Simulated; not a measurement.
Run report: C2H3FN2S, geometry relaxation (part 2 of 2)

The same run, continued: C2H3FN2S; RKS BHLYP-D4/cc-pVDZ. It belongs to a series of runs on one base structure; here: end point B relaxed.

Geometry of the input (Å):
```
N  1.4929  -1.8272  0.1108
C  0.6210  -0.9823  -0.4784
N  0.0562  -0.0069  0.2901
C  -0.6576  0.8011  -0.2892
F  -1.0230  0.6501  -1.6009
S  -1.4810  2.0892  0.6122
H  1.5286  -1.4748  1.0816
H  0.3692  0.7233  -0.6466
H  -0.8758  1.7845  1.8125
```

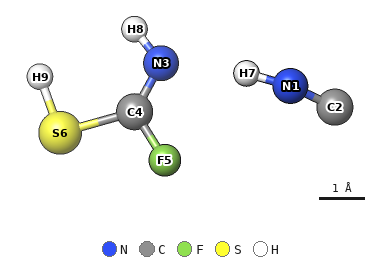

The geometry at step 18 of the log (ball-and-stick view, seen on its broad side; atoms are numbered from 1 in the order of the input).

## Trajectory as extended XYZ, continued
```
9
Properties=species:S:1:pos:R:3:forces:R:3 step=8 energy=-18647.63600
N     1.2897   -2.1191    0.0980   -0.7050   2.0192  -0.8192
C     1.0691   -1.4746   -0.9134    0.7189  -1.9500   0.8751
N     0.4386    0.6006   -0.0246   -1.0002   1.1623  -2.2441
C    -0.7895    0.8288   -0.2687    1.8721  -0.0685   0.7164
F    -1.5531    0.1266   -1.1287    1.0520   0.1070   0.9423
S    -1.8382    1.9222    0.6048    0.5069   0.6293   0.9611
H     1.1148   -1.5851    0.9635    0.2767  -0.8004  -0.3932
H     1.1955    1.3334   -0.0577   -1.7622  -1.0452   0.9731
H    -0.8965    2.1241    1.6188   -0.9593  -0.0537  -1.0115
9
Properties=species:S:1:pos:R:3:forces:R:3 step=9 energy=-18648.29470
N     1.3491   -2.1597    0.0300   -0.2066   0.5822  -0.3558
C     1.1174   -1.5731   -0.9823    0.3253  -0.8909  -0.5309
N     0.4031    0.6242   -0.0534    0.3719  -0.0227  -1.4457
C    -0.7971    0.8533   -0.2369   -0.3041   0.2409   0.4764
F    -1.5743    0.0888   -1.0314    0.8759   0.2286   0.7428
S    -1.8717    2.0169    0.5685    0.6724   0.3512   0.5500
H     1.2084   -1.6843    0.9009    0.0812  -0.2548   0.6128
H     1.1463    1.2981    0.1329   -1.1103  -0.1633   0.7028
H    -0.9508    2.2929    1.5636   -0.7059  -0.0713  -0.7525
9
Properties=species:S:1:pos:R:3:forces:R:3 step=10 energy=-18648.70156
N     1.3661   -2.2101    0.0039   -0.3096   1.2356  -1.1668
C     1.2069   -1.7167   -1.0786    0.3443  -1.1706   0.9629
N     0.4064    0.6477   -0.1256    0.0197   0.3829  -0.3749
C    -0.8182    0.8633   -0.2044    0.4022   0.4936   0.3619
F    -1.5954    0.0881   -0.9613    0.5151   0.0895   0.3586
S    -1.8916    2.0830    0.5630    0.7393  -0.1485   0.2701
H     1.2591   -1.7098    0.8760    0.0684  -0.4291   0.0436
H     1.0838    1.3123    0.2829   -1.3838  -0.4423  -0.0079
H    -0.9867    2.3994    1.5361   -0.3956  -0.0111  -0.4475
9
Properties=species:S:1:pos:R:3:forces:R:3 step=11 energy=-18648.95583
N     1.3759   -2.2454   -0.0729   -0.2581   0.6212  -0.0791
C     1.2430   -1.8635   -1.1828    0.1832  -0.4919  -0.1161
N     0.4546    0.7031   -0.0798    0.2842   0.6140   0.2292
C    -0.7742    0.8743   -0.1545   -0.0265   0.0786   0.3535
F    -1.5066   -0.0154   -0.8170    0.1560   0.2558   0.1005
S    -1.8954    2.1066    0.5205    0.2767  -0.2445  -0.0934
H     1.1981   -1.7911    0.8073    0.1336  -0.3346   0.0686
H     0.9992    1.4452    0.3816   -0.7705  -0.4711  -0.2579
H    -1.0642    2.5433    1.4896    0.0215  -0.0275  -0.2053
9
Properties=species:S:1:pos:R:3:forces:R:3 step=12 energy=-18649.06139
N     1.3249   -2.2861   -0.1132   -0.1055   1.0094  -1.3616
C     1.3305   -2.0079   -1.2716    0.0583  -0.7300   1.4263
N     0.4708    0.7377   -0.0054   -0.0902   0.4918   0.2790
C    -0.7645    0.8715   -0.0893    0.0292  -0.0065  -0.1020
F    -1.4569   -0.0447   -0.7485   -0.0511   0.0662   0.0897
S    -1.9072    2.1152    0.5010    0.2180  -0.2752  -0.0624
H     1.1856   -1.7800    0.7501    0.0644  -0.3701  -0.1745
H     0.9129    1.5368    0.4471   -0.1488  -0.2628  -0.0424
H    -1.0656    2.6145    1.4219    0.0256   0.0773  -0.0520
9
Properties=species:S:1:pos:R:3:forces:R:3 step=13 energy=-18649.15875
N     1.3596   -2.3137   -0.1986   -0.1731   0.7118  -1.2240
C     1.3484   -2.1687   -1.3742    0.0903  -0.4706   1.1875
N     0.4699    0.7621    0.1426    0.1390   0.3746   0.2941
C    -0.7559    0.8742   -0.0145   -0.4424  -0.1359  -0.2344
F    -1.4097   -0.0954   -0.6430   -0.0223   0.2071   0.1566
S    -1.9260    2.1515    0.4357    0.2507  -0.2818  -0.0218
H     1.2011   -1.8140    0.6596    0.0743  -0.2252  -0.0660
H     0.8426    1.6025    0.5752    0.1271  -0.1938   0.0153
H    -1.0994    2.7585    1.3093   -0.0436   0.0137  -0.1073
9
Properties=species:S:1:pos:R:3:forces:R:3 step=14 energy=-18649.19907
N     1.2509   -2.3188   -0.2897    0.5141   0.7654  -1.8095
C     1.4221   -2.3140   -1.4692   -0.3815  -0.3038   2.1095
N     0.4681    0.7552    0.3017    0.2596   0.3727   0.3657
C    -0.7433    0.8579    0.0603   -0.7632  -0.3313  -0.1717
F    -1.3717   -0.1683   -0.5198    0.1501   0.5929   0.2189
S    -1.9365    2.1658    0.3626    0.4626  -0.2268   0.0986
H     1.2611   -1.7320    0.5385   -0.1756  -0.3822  -0.4022
H     0.8103    1.6127    0.7308    0.1248  -0.2472  -0.1000
H    -1.1305    2.8986    1.1767   -0.1910  -0.2397  -0.3095
9
Properties=species:S:1:pos:R:3:forces:R:3 step=15 energy=-18649.28300
N     1.2563   -2.2551   -0.3338    0.8073  -0.2249  -3.3363
C     1.4756   -2.4953   -1.4914   -0.6976   0.4700   3.4208
N     0.4538    0.7399    0.3995    0.1306   0.1869   0.3026
C    -0.7513    0.8464    0.1191   -0.5193  -0.1675  -0.3440
F    -1.3713   -0.1727   -0.4692    0.1386   0.2812   0.1952
S    -1.9308    2.1708    0.3202    0.4752  -0.0852   0.2329
H     1.2087   -1.5886    0.4225   -0.1586  -0.1153  -0.1859
H     0.8061    1.6007    0.8096    0.0785  -0.2213  -0.0351
H    -1.1167    2.9111    1.1155   -0.2546  -0.1239  -0.2501
9
Properties=species:S:1:pos:R:3:forces:R:3 step=16 energy=-18649.40899
N     1.3200   -2.2205   -0.3489   -0.0087   0.6066  -0.8964
C     1.5047   -2.5997   -1.4519   -0.1711   0.1673   1.3327
N     0.4397    0.7178    0.4430    0.1865  -0.1245   0.1217
C    -0.7578    0.8382    0.1362   -0.3445   0.1154  -0.1430
F    -1.3864   -0.1680   -0.4480    0.0917  -0.0162   0.0768
S    -1.9128    2.1739    0.3117    0.1384  -0.0602   0.0624
H     1.1104   -1.4632    0.3104    0.1467  -0.5772  -0.5209
H     0.8244    1.5700    0.8342    0.0118  -0.1443   0.0371
H    -1.1116    2.9086    1.1054   -0.0508   0.0333  -0.0704
9
Properties=species:S:1:pos:R:3:forces:R:3 step=17 energy=-18649.47922
N     1.2798   -2.1467   -0.3837    0.4202   0.0922  -1.5824
C     1.5450   -2.6936   -1.4043   -0.5098   0.8031   2.0125
N     0.4252    0.6628    0.4973    0.1468  -0.0284   0.0513
C    -0.7622    0.8150    0.1583   -0.1886   0.0107   0.0064
F    -1.3941   -0.1930   -0.4156   -0.0145   0.0679   0.0259
S    -1.8909    2.1760    0.2933    0.0181  -0.1129  -0.0441
H     1.1000   -1.3084    0.1919    0.0444  -0.6998  -0.4817
H     0.8299    1.5060    0.8856    0.0219  -0.1149   0.0505
H    -1.1021    2.9389    1.0693    0.0614  -0.0179  -0.0385
9
Properties=species:S:1:pos:R:3:forces:R:3 step=18 energy=-18649.54572
N     1.3042   -2.0684   -0.4085    0.2776  -0.3955  -1.7228
C     1.5525   -2.7626   -1.3379   -0.4187   1.0614   1.8182
N     0.4100    0.6225    0.5462    0.0076  -0.0014   0.0063
C    -0.7720    0.7906    0.1918   -0.2511   0.0420  -0.1602
F    -1.4088   -0.2098   -0.3911    0.0286   0.0512   0.0593
S    -1.8791    2.1751    0.2746    0.2322  -0.1345   0.1048
H     1.0562   -1.1817    0.0509    0.1353  -0.5218  -0.0731
H     0.8216    1.4563    0.9462    0.0465  -0.1121   0.0364
H    -1.0541    2.9351    1.0199   -0.0581   0.0107  -0.0689
9
Properties=species:S:1:pos:R:3:forces:R:3 step=19 energy=-18649.61671
N     1.3380   -1.9764   -0.4418    0.0203   0.0904  -0.5571
C     1.6145   -2.7308   -1.2942   -0.1289   0.3227   0.6468
N     0.3570    0.5395    0.5524    0.2080  -0.1805  -0.0430
C    -0.8139    0.7608    0.2016   -0.5457   0.2761  -0.1066
F    -1.5172   -0.2015   -0.3628    0.1163  -0.0866   0.0446
S    -1.8531    2.1948    0.2904    0.1770  -0.1081   0.0380
H     1.0428   -1.1261    0.0548    0.1160  -0.3941  -0.1217
H     0.8261    1.3457    0.9352    0.0417   0.0495   0.1132
H    -0.9636    2.9512    0.9564   -0.0049   0.0305  -0.0142
9
Properties=species:S:1:pos:R:3:forces:R:3 step=20 energy=-18649.64776
N     1.4180   -1.9578   -0.4971   -0.0281   0.1439  -0.1758
C     1.7403   -2.8052   -1.2301   -0.0185   0.0825   0.2230
N     0.2763    0.4991    0.5387   -0.0708   0.0369  -0.0082
C    -0.8959    0.7885    0.2226    0.0740  -0.4753  -0.1577
F    -1.6501   -0.1504   -0.3244    0.0638   0.0831   0.0450
S    -1.8428    2.2590    0.3283   -0.0568   0.1868   0.0782
H     1.0802   -1.1238   -0.0150   -0.0232  -0.1944  -0.0608
H     0.7802    1.2764    0.9394    0.0761   0.0566   0.0530
H    -0.8758    2.9712    0.9297   -0.0165   0.0800   0.0033
9
Properties=species:S:1:pos:R:3:forces:R:3 step=21 energy=-18649.66829
N     1.4188   -1.9745   -0.5585    0.0506  -0.0977  -0.1004
C     1.8564   -2.9073   -1.1032   -0.0884   0.1926   0.1461
N     0.2690    0.5266    0.5033    0.2081  -0.1495  -0.0705
C    -0.9099    0.8048    0.2167   -0.0112   0.1229   0.0427
F    -1.6632   -0.1102   -0.3594   -0.0066  -0.0355   0.0103
S    -1.8709    2.2672    0.4314   -0.0605   0.0552  -0.0182
H     1.0278   -1.1416   -0.1289   -0.0087   0.0052  -0.0077
H     0.7797    1.2877    0.9327   -0.0742  -0.0612  -0.0066
H    -0.8770    3.0044    0.9580   -0.0091  -0.0319   0.0043
9
Properties=species:S:1:pos:R:3:forces:R:3 step=22 energy=-18649.67739
N     1.4178   -1.9428   -0.5499    0.0180  -0.0306  -0.0220
C     1.8952   -2.9008   -1.0058    0.0002   0.0006   0.0133
N     0.2654    0.4971    0.4332    0.0743   0.1242   0.0767
C    -0.9198    0.8011    0.1966   -0.0982   0.0076  -0.0183
F    -1.7082   -0.0896   -0.3744    0.0655   0.0185   0.0106
S    -1.8572    2.2700    0.4722   -0.0221  -0.0036   0.0020
H     0.9994   -1.0975   -0.1707   -0.0171   0.0224   0.0116
H     0.7862    1.2440    0.8800   -0.0369  -0.1292  -0.0790
H    -0.8483    2.9756    1.0109    0.0163  -0.0099   0.0052
9
Properties=species:S:1:pos:R:3:forces:R:3 step=23 energy=-18649.67806
N     1.4149   -1.9407   -0.5477    0.0097  -0.0161  -0.0141
C     1.8946   -2.9003   -0.9970    0.0165  -0.0314  -0.0020
N     0.2654    0.4989    0.4264    0.0912   0.1060   0.0718
C    -0.9203    0.8043    0.1950   -0.0274  -0.0531  -0.0286
F    -1.7008   -0.0909   -0.3781   -0.0334   0.0357  -0.0058
S    -1.8612    2.2690    0.4770   -0.0019  -0.0023   0.0077
H     0.9946   -1.0942   -0.1736   -0.0239   0.0340   0.0155
H     0.7947    1.2380    0.8724   -0.0291  -0.0567  -0.0424
H    -0.8513    2.9729    1.0177   -0.0017  -0.0161  -0.0020
9
Properties=species:S:1:pos:R:3:forces:R:3 step=24 energy=-18649.67739 accepted=F
N     1.4192   -1.9488   -0.5473    0.2516  -0.5026  -0.2096
C     1.9234   -2.9332   -0.9256   -0.2915   0.5688   0.2230
N     0.2664    0.5133    0.3832   -0.0663   0.0479  -0.0072
C    -0.9269    0.8160    0.1820    0.0319  -0.0233  -0.0191
F    -1.7130   -0.0659   -0.4035   -0.0109   0.0112   0.0038
S    -1.8717    2.2672    0.5236    0.0666  -0.0350   0.0116
H     0.9826   -1.0864   -0.2228    0.0476  -0.0675   0.0027
H     0.7996    1.2421    0.8380   -0.0029  -0.0113  -0.0093
H    -0.8491    2.9527    1.0643   -0.0262   0.0119   0.0039
9
Properties=species:S:1:pos:R:3:forces:R:3 step=25 energy=-18649.67933
N     1.4162   -1.9505   -0.5454   -0.0064   0.0148   0.0006
C     1.8943   -2.9252   -0.9634    0.0053  -0.0095   0.0045
N     0.2722    0.5169    0.4014    0.0184  -0.0257  -0.0146
C    -0.9192    0.8116    0.1846   -0.0065   0.0150  -0.0015
F    -1.6980   -0.0780   -0.3982   -0.0043  -0.0026  -0.0011
S    -1.8710    2.2617    0.5038    0.0004   0.0008   0.0038
H     0.9983   -1.0929   -0.1926   -0.0021   0.0034   0.0023
H     0.7990    1.2526    0.8515   -0.0019   0.0051   0.0021
H    -0.8612    2.9607    1.0503   -0.0029  -0.0013   0.0039
9
Properties=species:S:1:pos:R:3:forces:R:3 step=26 energy=-18649.67977
N     1.4196   -1.9568   -0.5347    0.0926  -0.1891  -0.0679
C     1.9043   -2.9527   -0.8984   -0.1242   0.2558   0.0960
N     0.2774    0.5313    0.3444   -0.0885  -0.0321  -0.0462
C    -0.9218    0.8222    0.1624    0.0405   0.0271   0.0412
F    -1.7070   -0.0554   -0.4301    0.0134   0.0154   0.0058
S    -1.8793    2.2535    0.5533    0.0100  -0.0404  -0.0218
H     0.9978   -1.0837   -0.2200    0.0310  -0.0607  -0.0273
H     0.8075    1.2572    0.8047    0.0147   0.0335   0.0196
H    -0.8680    2.9414    1.1105    0.0104  -0.0095   0.0007
9
Properties=species:S:1:pos:R:3:forces:R:3 step=27 energy=-18649.68030
N     1.4199   -1.9546   -0.5345    0.0145  -0.0307  -0.0235
C     1.9076   -2.9515   -0.8853   -0.0264   0.0549   0.0238
N     0.2755    0.5305    0.3406   -0.0367  -0.0092  -0.0129
C    -0.9237    0.8221    0.1640    0.0023   0.0274  -0.0165
F    -1.7099   -0.0519   -0.4323    0.0030  -0.0095   0.0079
S    -1.8789    2.2532    0.5567    0.0316  -0.0236   0.0034
H     0.9950   -1.0800   -0.2324    0.0155  -0.0259   0.0048
H     0.8067    1.2553    0.8027    0.0051   0.0078   0.0078
H    -0.8618    2.9339    1.1125   -0.0088   0.0088   0.0051
9
Properties=species:S:1:pos:R:3:forces:R:3 step=28 energy=-18649.68048
N     1.4224   -1.9559   -0.5336   -0.0010   0.0023   0.0010
C     1.9115   -2.9532   -0.8794    0.0008  -0.0005   0.0005
N     0.2733    0.5306    0.3326   -0.0119   0.0053  -0.0013
C    -0.9257    0.8248    0.1599    0.0126  -0.0111  -0.0023
F    -1.7149   -0.0480   -0.4345   -0.0030   0.0004  -0.0009
S    -1.8773    2.2539    0.5615   -0.0062   0.0043   0.0007
H     0.9969   -1.0823   -0.2312    0.0007  -0.0022  -0.0007
H     0.8057    1.2546    0.7953    0.0061   0.0002   0.0009
H    -0.8613    2.9326    1.1214    0.0018   0.0013   0.0020
```

Time and hardware: the BHLYP-D4/cc-pVDZ relaxation behind this (9 atoms in its input) took 77 s of wall time on 2 threads of Arm Neoverse V2, with a peak memory of 0.23 GiB. Launch command: `dft run input.yaml --threads 2 --pin off --max-ram 3072MiB --backend cpu --events-out ev --progress --plain --runs-dir out`. The host was shared with other jobs. The program was a development build.
